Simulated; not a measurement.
HfNH₂F₄: molecular dynamics (part 1 of 5)

The run: molecular dynamics of HfNH₂F₄, multiplicity 2. Method and program: UKS PBE0/def2-SVP.

The run did not end well. It belongs to a series of runs on one base structure; here: dynamics from the highest image of the converged band.

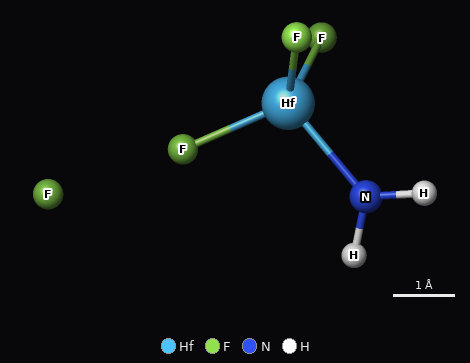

**Figure 1.** The structure as given in the input (ball-and-stick view, seen at a tilt). Sticks mark near contacts. Bond lengths as drawn: F–Hf 1.91 to 1.92 Å, Hf–N 2.02 Å and H–N 1.02 Å.

Input file:
```yaml
crystal:
  periodic: [false, false, false]
  atoms:
    - { symbol: Hf, position_ang: [-0.018244, -0.028723, -0.045086] }
    - { symbol: F, position_ang: [-0.105387, -0.067196, 1.871057] }
    - { symbol: F, position_ang: [1.751536, -0.023992, -0.771369] }
    - { symbol: F, position_ang: [-0.912169, 1.511325, -0.749377] }
    - { symbol: "N", position_ang: [-0.953476, -1.687415, -0.704651] }
    - { symbol: H, position_ang: [-1.5458, -2.295763, -0.142459] }
    - { symbol: H, position_ang: [-0.939887, -2.046281, -1.657384] }
    - { symbol: F, position_ang: [0.035627, -0.021955, 4.219669] }
magnetization:
  spin_polarized: true
  initial_magnetization: 1
basis:
  gaussian: { orbitals: def2-SVP }
hamiltonian:
  xc: pbe0
md:
  timestep: 0.5
  n_steps: 166
  ensemble: nve
  temperature: 300.0
  initial_velocities: maxwell_boltzmann
  seed: 6131
```

Hardware: 4 threads of Arm Neoverse V2, 24 GiB of memory available, shared host.

Command:
```bash
dft run input.yaml --threads 4 --pin off --max-ram 5120MiB --backend cpu --events-out ev --progress --plain --runs-dir out
```

What the program printed:
```
Engine: dft, aarch64-unknown-linux-gnu
Functional definition: PBE0
  parameter a = 0.25
  parameter kappa = 0.804
  parameter beta = 0.06672455060314922
  exchange = (1 - a)*pbe_x(kappa = kappa, mu = beta*pi^2/3) + a*exact_x
  correlation = pbe_c(beta = beta)
1162 factors; integrals over basis functions are off by at most 4.1e-4 eV
mean field evaluation 1: about -13668.7184 eV, gradient 5.4e1 eV
mean field evaluation 2: about -13623.5944 eV, gradient 1.1e2 eV
mean field evaluation 4: about -13679.3504 eV, gradient 5.6e0 eV
mean field evaluation 8: about -13679.5111 eV, gradient 7.9e-1 eV
mean field evaluation 16: about -13679.5133 eV, gradient 2.2e-3 eV
mean field evaluation 32: about -13679.5133 eV, gradient 1.8e-5 eV
mean field -13679.51332615 eV, -502.7128424289 hartree, gradient 4.2e-7 eV, S^2 0.751179; 4 other end points of the search recorded, 0 dependent functions left out
the calculation of the forces begins
reference -13679.51338243 eV, -502.7128444969 hartree; 29, 28 occupied and 83, 84 virtual orbitals, 1162 factors
md step     0: t =     0.00 fs  T =   300.0 K  F+E_penalty+E_count = -13679.51332615 eV  E_kin = 0.232668 eV  conserved = -13679.28065815 eV  (155 SCF iters)
these checks for a lower state are left out or cut short: starts, cluster_reference, orbital_swaps, neighbouring_geometries, increment
1162 factors; integrals over basis functions are off by at most 4.1e-4 eV
mean field evaluation 64: about -13679.5107 eV, gradient 1.4e-5 eV
mean field -13679.51070164 eV, -502.7127459798 hartree, gradient 6.6e-6 eV, S^2 0.751177; 0 other end points of the search recorded, 0 dependent functions left out
the calculation of the forces begins
reference -13679.51075790 eV, -502.7127480472 hartree; 29, 28 occupied and 83, 84 virtual orbitals, 1162 factors
md step     1: t =     0.50 fs  T =   296.7 K  F+E_penalty+E_count = -13679.51070164 eV  E_kin = 0.230112 eV  conserved = -13679.28058962 eV  (67 SCF iters)
[... from here on the SCF iterations and repeated set-up lines of each step are left out, up to the last step ...]
md step     2: t =     1.00 fs  T =   288.1 K  F+E_penalty+E_count = -13679.50387687 eV  E_kin = 0.223466 eV  conserved = -13679.28041041 eV  (67 SCF iters)
md step     3: t =     1.50 fs  T =   277.8 K  F+E_penalty+E_count = -13679.49564274 eV  E_kin = 0.215441 eV  conserved = -13679.28020214 eV  (87 SCF iters)
md step     4: t =     2.00 fs  T =   269.7 K  F+E_penalty+E_count = -13679.48923546 eV  E_kin = 0.209174 eV  conserved = -13679.28006168 eV  (70 SCF iters)
md step     5: t =     2.50 fs  T =   266.6 K  F+E_penalty+E_count = -13679.48683724 eV  E_kin = 0.206784 eV  conserved = -13679.28005370 eV  (69 SCF iters)
md step     6: t =     3.00 fs  T =   268.7 K  F+E_penalty+E_count = -13679.48857948 eV  E_kin = 0.208403 eV  conserved = -13679.28017683 eV  (69 SCF iters)
md step     7: t =     3.50 fs  T =   273.6 K  F+E_penalty+E_count = -13679.49255432 eV  E_kin = 0.212187 eV  conserved = -13679.28036780 eV  (69 SCF iters)
md step     8: t =     4.00 fs  T =   277.5 K  F+E_penalty+E_count = -13679.49578552 eV  E_kin = 0.215249 eV  conserved = -13679.28053689 eV  (69 SCF iters)
md step     9: t =     4.50 fs  T =   277.2 K  F+E_penalty+E_count = -13679.49562224 eV  E_kin = 0.215012 eV  conserved = -13679.28061043 eV  (70 SCF iters)
md step    10: t =     5.00 fs  T =   271.2 K  F+E_penalty+E_count = -13679.49090092 eV  E_kin = 0.210343 eV  conserved = -13679.28055788 eV  (69 SCF iters)
md step    11: t =     5.50 fs  T =   260.5 K  F+E_penalty+E_count = -13679.48243454 eV  E_kin = 0.202035 eV  conserved = -13679.28040003 eV  (75 SCF iters)
md step    12: t =     6.00 fs  T =   248.2 K  F+E_penalty+E_count = -13679.47268539 eV  E_kin = 0.192483 eV  conserved = -13679.28020197 eV  (75 SCF iters)
md step    13: t =     6.50 fs  T =   238.1 K  F+E_penalty+E_count = -13679.46473841 eV  E_kin = 0.184688 eV  conserved = -13679.28005023 eV  (71 SCF iters)
md step    14: t =     7.00 fs  T =   233.3 K  F+E_penalty+E_count = -13679.46094985 eV  E_kin = 0.180934 eV  conserved = -13679.28001550 eV  (69 SCF iters)
md step    15: t =     7.50 fs  T =   234.3 K  F+E_penalty+E_count = -13679.46185595 eV  E_kin = 0.181740 eV  conserved = -13679.28011607 eV  (71 SCF iters)
md step    16: t =     8.00 fs  T =   239.3 K  F+E_penalty+E_count = -13679.46589532 eV  E_kin = 0.185589 eV  conserved = -13679.28030601 eV  (73 SCF iters)
md step    17: t =     8.50 fs  T =   244.5 K  F+E_penalty+E_count = -13679.47011957 eV  E_kin = 0.189622 eV  conserved = -13679.28049780 eV  (72 SCF iters)
md step    18: t =     9.00 fs  T =   246.2 K  F+E_penalty+E_count = -13679.47154803 eV  E_kin = 0.190943 eV  conserved = -13679.28060506 eV  (71 SCF iters)
md step    19: t =     9.50 fs  T =   242.3 K  F+E_penalty+E_count = -13679.46851653 eV  E_kin = 0.187937 eV  conserved = -13679.28057972 eV  (74 SCF iters)
md step    20: t =    10.00 fs  T =   233.4 K  F+E_penalty+E_count = -13679.46142683 eV  E_kin = 0.180995 eV  conserved = -13679.28043201 eV  (75 SCF iters)
md step    21: t =    10.50 fs  T =   222.2 K  F+E_penalty+E_count = -13679.45258253 eV  E_kin = 0.172355 eV  conserved = -13679.28022757 eV  (70 SCF iters)
md step    22: t =    11.00 fs  T =   212.9 K  F+E_penalty+E_count = -13679.44516045 eV  E_kin = 0.165099 eV  conserved = -13679.28006125 eV  (69 SCF iters)
md step    23: t =    11.50 fs  T =   208.5 K  F+E_penalty+E_count = -13679.44173892 eV  E_kin = 0.161726 eV  conserved = -13679.28001261 eV  (75 SCF iters)
md step    24: t =    12.00 fs  T =   210.1 K  F+E_penalty+E_count = -13679.44307236 eV  E_kin = 0.162968 eV  conserved = -13679.28010420 eV  (107 SCF iters)
md step    25: t =    12.50 fs  T =   215.9 K  F+E_penalty+E_count = -13679.44774455 eV  E_kin = 0.167455 eV  conserved = -13679.28028970 eV  (108 SCF iters)
md step    26: t =    13.00 fs  T =   222.3 K  F+E_penalty+E_count = -13679.45287777 eV  E_kin = 0.172397 eV  conserved = -13679.28048033 eV  (109 SCF iters)
md step    27: t =    13.50 fs  T =   225.5 K  F+E_penalty+E_count = -13679.45550511 eV  E_kin = 0.174916 eV  conserved = -13679.28058939 eV  (107 SCF iters)
md step    28: t =    14.00 fs  T =   223.5 K  F+E_penalty+E_count = -13679.45392488 eV  E_kin = 0.173356 eV  conserved = -13679.28056893 eV  (106 SCF iters)
md step    29: t =    14.50 fs  T =   216.7 K  F+E_penalty+E_count = -13679.44845714 eV  E_kin = 0.168030 eV  conserved = -13679.28042664 eV  (108 SCF iters)
md step    30: t =    15.00 fs  T =   207.7 K  F+E_penalty+E_count = -13679.44132266 eV  E_kin = 0.161099 eV  conserved = -13679.28022326 eV  (109 SCF iters)
md step    31: t =    15.50 fs  T =   200.7 K  F+E_penalty+E_count = -13679.43568694 eV  E_kin = 0.155637 eV  conserved = -13679.28005036 eV  (110 SCF iters)
md step    32: t =    16.00 fs  T =   198.9 K  F+E_penalty+E_count = -13679.43423288 eV  E_kin = 0.154243 eV  conserved = -13679.27999005 eV  (106 SCF iters)
md step    33: t =    16.50 fs  T =   203.5 K  F+E_penalty+E_count = -13679.43789349 eV  E_kin = 0.157821 eV  conserved = -13679.28007268 eV  (114 SCF iters)
md step    34: t =    17.00 fs  T =   212.9 K  F+E_penalty+E_count = -13679.44538742 eV  E_kin = 0.165128 eV  conserved = -13679.28025927 eV  (115 SCF iters)
md step    35: t =    17.50 fs  T =   223.5 K  F+E_penalty+E_count = -13679.45381956 eV  E_kin = 0.173357 eV  conserved = -13679.28046207 eV  (112 SCF iters)
md step    36: t =    18.00 fs  T =   231.4 K  F+E_penalty+E_count = -13679.46003633 eV  E_kin = 0.179447 eV  conserved = -13679.28058887 eV  (115 SCF iters)
md step    37: t =    18.50 fs  T =   234.0 K  F+E_penalty+E_count = -13679.46206026 eV  E_kin = 0.181476 eV  conserved = -13679.28058443 eV  (116 SCF iters)
md step    38: t =    19.00 fs  T =   231.5 K  F+E_penalty+E_count = -13679.45995650 eV  E_kin = 0.179504 eV  conserved = -13679.28045206 eV  (114 SCF iters)
md step    39: t =    19.50 fs  T =   226.3 K  F+E_penalty+E_count = -13679.45577908 eV  E_kin = 0.175526 eV  conserved = -13679.28025306 eV  (119 SCF iters)
md step    40: t =    20.00 fs  T =   222.5 K  F+E_penalty+E_count = -13679.45261088 eV  E_kin = 0.172528 eV  conserved = -13679.28008255 eV  (85 SCF iters)
md step    41: t =    20.50 fs  T =   223.1 K  F+E_penalty+E_count = -13679.45308853 eV  E_kin = 0.173063 eV  conserved = -13679.28002514 eV  (126 SCF iters)
md step    42: t =    21.00 fs  T =   229.5 K  F+E_penalty+E_count = -13679.45809723 eV  E_kin = 0.177986 eV  conserved = -13679.28011112 eV  (127 SCF iters)
md step    43: t =    21.50 fs  T =   239.8 K  F+E_penalty+E_count = -13679.46630745 eV  E_kin = 0.186008 eV  conserved = -13679.28029943 eV  (129 SCF iters)
md step    44: t =    22.00 fs  T =   250.5 K  F+E_penalty+E_count = -13679.47480325 eV  E_kin = 0.194302 eV  conserved = -13679.28050124 eV  (128 SCF iters)
md step    45: t =    22.50 fs  T =   257.7 K  F+E_penalty+E_count = -13679.48045063 eV  E_kin = 0.199825 eV  conserved = -13679.28062599 eV  (129 SCF iters)
md step    46: t =    23.00 fs  T =   258.8 K  F+E_penalty+E_count = -13679.48130780 eV  E_kin = 0.200687 eV  conserved = -13679.28062106 eV  (128 SCF iters)
md step    47: t =    23.50 fs  T =   254.0 K  F+E_penalty+E_count = -13679.47745413 eV  E_kin = 0.196964 eV  conserved = -13679.28049024 eV  (128 SCF iters)
md step    48: t =    24.00 fs  T =   245.8 K  F+E_penalty+E_count = -13679.47093307 eV  E_kin = 0.190642 eV  conserved = -13679.28029102 eV  (127 SCF iters)
md step    49: t =    24.50 fs  T =   238.2 K  F+E_penalty+E_count = -13679.46485089 eV  E_kin = 0.184739 eV  conserved = -13679.28011203 eV  (127 SCF iters)
md step    50: t =    25.00 fs  T =   234.6 K  F+E_penalty+E_count = -13679.46199188 eV  E_kin = 0.181957 eV  conserved = -13679.28003530 eV  (132 SCF iters)
md step    51: t =    25.50 fs  T =   236.5 K  F+E_penalty+E_count = -13679.46354953 eV  E_kin = 0.183454 eV  conserved = -13679.28009576 eV  (131 SCF iters)
md step    52: t =    26.00 fs  T =   242.8 K  F+E_penalty+E_count = -13679.46858653 eV  E_kin = 0.188323 eV  conserved = -13679.28026353 eV  (132 SCF iters)
md step    53: t =    26.50 fs  T =   250.2 K  F+E_penalty+E_count = -13679.47449417 eV  E_kin = 0.194034 eV  conserved = -13679.28046036 eV  (129 SCF iters)
md step    54: t =    27.00 fs  T =   254.8 K  F+E_penalty+E_count = -13679.47820427 eV  E_kin = 0.197606 eV  conserved = -13679.28059843 eV  (115 SCF iters)
md step    55: t =    27.50 fs  T =   253.9 K  F+E_penalty+E_count = -13679.47756116 eV  E_kin = 0.196943 eV  conserved = -13679.28061793 eV  (132 SCF iters)
md step    56: t =    28.00 fs  T =   247.2 K  F+E_penalty+E_count = -13679.47226292 eV  E_kin = 0.191754 eV  conserved = -13679.28050912 eV  (128 SCF iters)
md step    57: t =    28.50 fs  T =   236.9 K  F+E_penalty+E_count = -13679.46401218 eV  E_kin = 0.183695 eV  conserved = -13679.28031687 eV  (132 SCF iters)
md step    58: t =    29.00 fs  T =   226.5 K  F+E_penalty+E_count = -13679.45580572 eV  E_kin = 0.175680 eV  conserved = -13679.28012607 eV  (132 SCF iters)
md step    59: t =    29.50 fs  T =   219.9 K  F+E_penalty+E_count = -13679.45060665 eV  E_kin = 0.170580 eV  conserved = -13679.28002641 eV  (131 SCF iters)
md step    60: t =    30.00 fs  T =   219.1 K  F+E_penalty+E_count = -13679.44995814 eV  E_kin = 0.169891 eV  conserved = -13679.28006722 eV  (132 SCF iters)
md step    61: t =    30.50 fs  T =   223.1 K  F+E_penalty+E_count = -13679.45322740 eV  E_kin = 0.172998 eV  conserved = -13679.28022936 eV  (132 SCF iters)
md step    62: t =    31.00 fs  T =   228.8 K  F+E_penalty+E_count = -13679.45790012 eV  E_kin = 0.177465 eV  conserved = -13679.28043517 eV  (131 SCF iters)
md step    63: t =    31.50 fs  T =   232.3 K  F+E_penalty+E_count = -13679.46077591 eV  E_kin = 0.180186 eV  conserved = -13679.28058945 eV  (138 SCF iters)
md step    64: t =    32.00 fs  T =   230.6 K  F+E_penalty+E_count = -13679.45944519 eV  E_kin = 0.178821 eV  conserved = -13679.28062408 eV  (137 SCF iters)
md step    65: t =    32.50 fs  T =   222.8 K  F+E_penalty+E_count = -13679.45335711 eV  E_kin = 0.172832 eV  conserved = -13679.28052480 eV  (138 SCF iters)
md step    66: t =    33.00 fs  T =   211.1 K  F+E_penalty+E_count = -13679.44404698 eV  E_kin = 0.163712 eV  conserved = -13679.28033529 eV  (138 SCF iters)
md step    67: t =    33.50 fs  T =   199.0 K  F+E_penalty+E_count = -13679.43445317 eV  E_kin = 0.154313 eV  conserved = -13679.28014013 eV  (137 SCF iters)
md step    68: t =    34.00 fs  T =   190.3 K  F+E_penalty+E_count = -13679.42759893 eV  E_kin = 0.147570 eV  conserved = -13679.28002892 eV  (136 SCF iters)
md step    69: t =    34.50 fs  T =   187.2 K  F+E_penalty+E_count = -13679.42520610 eV  E_kin = 0.145153 eV  conserved = -13679.28005325 eV  (136 SCF iters)
md step    70: t =    35.00 fs  T =   189.2 K  F+E_penalty+E_count = -13679.42690225 eV  E_kin = 0.146703 eV  conserved = -13679.28019944 eV  (138 SCF iters)
md step    71: t =    35.50 fs  T =   193.5 K  F+E_penalty+E_count = -13679.43042861 eV  E_kin = 0.150032 eV  conserved = -13679.28039649 eV  (139 SCF iters)
md step    72: t =    36.00 fs  T =   196.2 K  F+E_penalty+E_count = -13679.43273570 eV  E_kin = 0.152184 eV  conserved = -13679.28055198 eV  (123 SCF iters)
md step    73: t =    36.50 fs  T =   194.5 K  F+E_penalty+E_count = -13679.43141892 eV  E_kin = 0.150825 eV  conserved = -13679.28059398 eV  (117 SCF iters)
md step    74: t =    37.00 fs  T =   187.4 K  F+E_penalty+E_count = -13679.42584165 eV  E_kin = 0.145341 eV  conserved = -13679.28050021 eV  (120 SCF iters)
md step    75: t =    37.50 fs  T =   176.9 K  F+E_penalty+E_count = -13679.41747907 eV  E_kin = 0.137171 eV  conserved = -13679.28030839 eV  (119 SCF iters)
md step    76: t =    38.00 fs  T =   166.6 K  F+E_penalty+E_count = -13679.40931953 eV  E_kin = 0.129215 eV  conserved = -13679.28010466 eV  (119 SCF iters)
md step    77: t =    38.50 fs  T =   160.6 K  F+E_penalty+E_count = -13679.40452030 eV  E_kin = 0.124533 eV  conserved = -13679.27998721 eV  (124 SCF iters)
md step    78: t =    39.00 fs  T =   161.0 K  F+E_penalty+E_count = -13679.40489438 eV  E_kin = 0.124879 eV  conserved = -13679.28001587 eV  (124 SCF iters)
md step    79: t =    39.50 fs  T =   167.4 K  F+E_penalty+E_count = -13679.40999775 eV  E_kin = 0.129820 eV  conserved = -13679.28017738 eV  (126 SCF iters)
md step    80: t =    40.00 fs  T =   176.6 K  F+E_penalty+E_count = -13679.41733408 eV  E_kin = 0.136941 eV  conserved = -13679.28039268 eV  (129 SCF iters)
md step    81: t =    40.50 fs  T =   184.4 K  F+E_penalty+E_count = -13679.42356822 eV  E_kin = 0.143007 eV  conserved = -13679.28056074 eV  (125 SCF iters)
md step    82: t =    41.00 fs  T =   187.6 K  F+E_penalty+E_count = -13679.42608999 eV  E_kin = 0.145482 eV  conserved = -13679.28060780 eV  (133 SCF iters)
md step    83: t =    41.50 fs  T =   185.2 K  F+E_penalty+E_count = -13679.42416826 eV  E_kin = 0.143651 eV  conserved = -13679.28051683 eV  (139 SCF iters)
md step    84: t =    42.00 fs  T =   179.1 K  F+E_penalty+E_count = -13679.41922341 eV  E_kin = 0.138892 eV  conserved = -13679.28033123 eV  (138 SCF iters)
md step    85: t =    42.50 fs  T =   172.8 K  F+E_penalty+E_count = -13679.41414853 eV  E_kin = 0.134012 eV  conserved = -13679.28013665 eV  (139 SCF iters)
md step    86: t =    43.00 fs  T =   170.1 K  F+E_penalty+E_count = -13679.41197127 eV  E_kin = 0.131947 eV  conserved = -13679.28002460 eV  (139 SCF iters)
md step    87: t =    43.50 fs  T =   173.3 K  F+E_penalty+E_count = -13679.41443223 eV  E_kin = 0.134383 eV  conserved = -13679.28004931 eV  (139 SCF iters)
md step    88: t =    44.00 fs  T =   181.7 K  F+E_penalty+E_count = -13679.42114757 eV  E_kin = 0.140948 eV  conserved = -13679.28019969 eV  (149 SCF iters)
md step    89: t =    44.50 fs  T =   192.6 K  F+E_penalty+E_count = -13679.42977621 eV  E_kin = 0.149370 eV  conserved = -13679.28040607 eV  (130 SCF iters)
md step    90: t =    45.00 fs  T =   201.8 K  F+E_penalty+E_count = -13679.43709614 eV  E_kin = 0.156520 eV  conserved = -13679.28057564 eV  (148 SCF iters)
md step    91: t =    45.50 fs  T =   206.1 K  F+E_penalty+E_count = -13679.44044904 eV  E_kin = 0.159815 eV  conserved = -13679.28063452 eV  (142 SCF iters)
md step    92: t =    46.00 fs  T =   204.2 K  F+E_penalty+E_count = -13679.43889896 eV  E_kin = 0.158342 eV  conserved = -13679.28055728 eV  (152 SCF iters)
md step    93: t =    46.50 fs  T =   197.6 K  F+E_penalty+E_count = -13679.43363488 eV  E_kin = 0.153258 eV  conserved = -13679.28037655 eV  (153 SCF iters)
md step    94: t =    47.00 fs  T =   189.9 K  F+E_penalty+E_count = -13679.42745536 eV  E_kin = 0.147282 eV  conserved = -13679.28017287 eV  (154 SCF iters)
md step    95: t =    47.50 fs  T =   185.0 K  F+E_penalty+E_count = -13679.42351260 eV  E_kin = 0.143472 eV  conserved = -13679.28004095 eV  (154 SCF iters)
md step    96: t =    48.00 fs  T =   185.4 K  F+E_penalty+E_count = -13679.42384656 eV  E_kin = 0.143803 eV  conserved = -13679.28004331 eV  (154 SCF iters)
md step    97: t =    48.50 fs  T =   191.1 K  F+E_penalty+E_count = -13679.42842309 eV  E_kin = 0.148247 eV  conserved = -13679.28017637 eV  (158 SCF iters)
md step    98: t =    49.00 fs  T =   199.6 K  F+E_penalty+E_count = -13679.43518564 eV  E_kin = 0.154812 eV  conserved = -13679.28037332 eV  (154 SCF iters)
md step    99: t =    49.50 fs  T =   207.0 K  F+E_penalty+E_count = -13679.44107565 eV  E_kin = 0.160534 eV  conserved = -13679.28054201 eV  (156 SCF iters)
md step   100: t =    50.00 fs  T =   210.0 K  F+E_penalty+E_count = -13679.44346018 eV  E_kin = 0.162851 eV  conserved = -13679.28060916 eV  (157 SCF iters)
```

Time and hardware: the PBE0/def2-SVP dynamics run behind this (8 atoms in its input) was stopped at its time limit after 15 min of wall time on 4 threads of Arm Neoverse V2. The machine was shared with other jobs. The program was a development build.
